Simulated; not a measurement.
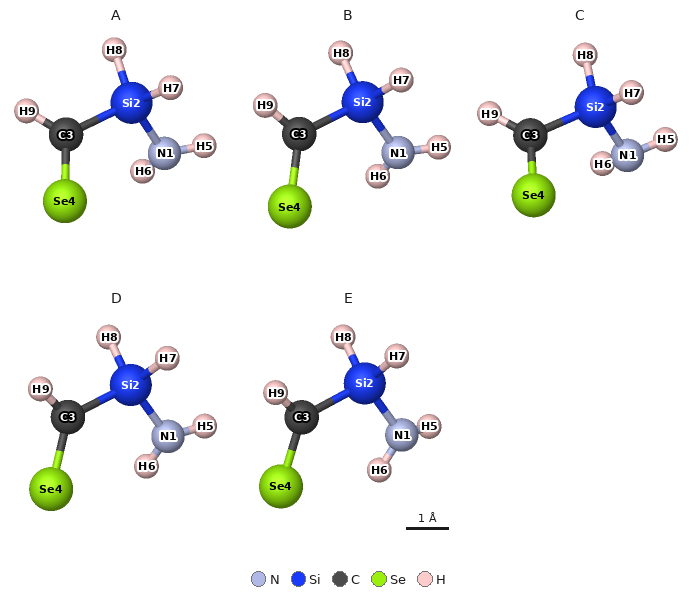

5 geometries from one relaxation of CH$_{5}$NSeSi (coarse preliminary run), in shuffled order. The picture is a ball-and-stick view, seen from a free direction.

The start comes from a force field.

Computed with RKS PBE-D4/def2-SVP. (force threshold 0.03 eV/Å; at most 200 steps)

### Order the frames from highest to lowest energy.

C, A, B, D, E. They are steps 0, 5, 8, 10, 24, at +9.45 kcal/mol, +2.79 kcal/mol, +1.65 kcal/mol, +0.84 kcal/mol relative to the last. Over 19 accepted moves (24 points after the start) the energy falls by 9.45 kcal/mol. Largest force component: 2.7 eV/Å at the start, 0.018 eV/Å at the end. The line search rejected the trial steps at points 2, 11, 14, 17, 20 of the run, counted from 0. The forces were under the threshold at step 15 (counted from 0), but the run went on from there. The atom that moves furthest after the best rigid fit is Se4 (1.41 Å). By element the largest moves are Se 1.41 Å, H 1.08 Å, N 0.21 Å, Si 0.19 Å, C 0.09 Å. Some distances before and after: Si2–C3 1.835 → 1.894 Å, N1–H6 1.084 → 1.029 Å, N1–H5 1.070 → 1.021 Å, Si2–H7 1.462 → 1.508 Å. Bond angles that change, for instance: Si2–N1–H5 110.4° → 122.0°, N1–Si2–H8 109.1° → 116.7°, H5–N1–H6 104.3° → 111.8°. Among other motions, groups turn about Si2–C3 by about 70°, N1–Si2 by about 35°. Cost: 30 s on 4 threads of Arm Neoverse V1, with other jobs on the host.
